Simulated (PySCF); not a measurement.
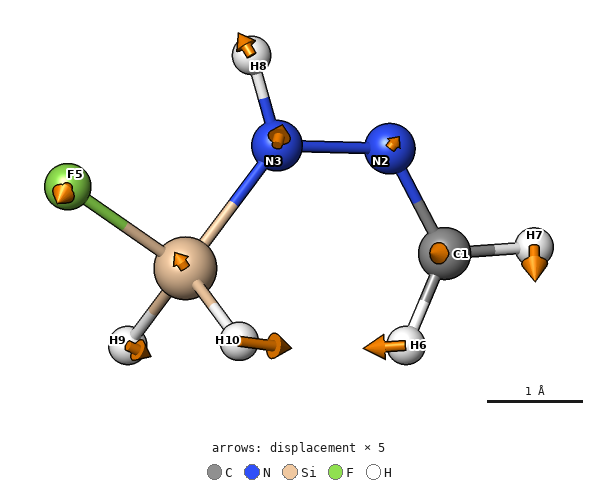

This is a relaxation of CH5FN2Si. The starting structure is drawn; orange arrows show the displacements, 5 times their true length. The two geometries are superimposed by the best rigid fit.

Style: ball-and-stick. Shown at a tilt.

The start comes from GFN2-xTB. Its atoms were then displaced at random by about 0.01 Å.

These are results of PySCF, PBE0-D3(BJ)/def2-SVP geometry optimisation, gas phase, not measurements. 

Q: Which element moves most?

A: Hydrogen: up to 0.14 Å, against 0.07 Å for fluorine.

Q: What happened in the run?

A: After 6 geometry steps the energy has fallen by 15.9 kJ/mol. An H atom moves most after the best rigid fit: 0.14 Å. Largest moves by element: H 0.14 Å, F 0.07 Å, N 0.06 Å, C 0.06 Å, Si 0.04 Å. Among the contacts that change: N–Si 1.704 → 1.748 Å, H–Si 1.456 → 1.488 Å, C–H 1.067 → 1.093 Å, C–H 1.085 → 1.106 Å. Among the angles between lasting bonds that change: H–Si–H 114.3° → 110.4°, F–Si–H 105.5° → 109.4°, Si–N–H 121.8° → 118.1°. The run took 24 s on 1 thread of Arm Neoverse V1, with other jobs on the host.
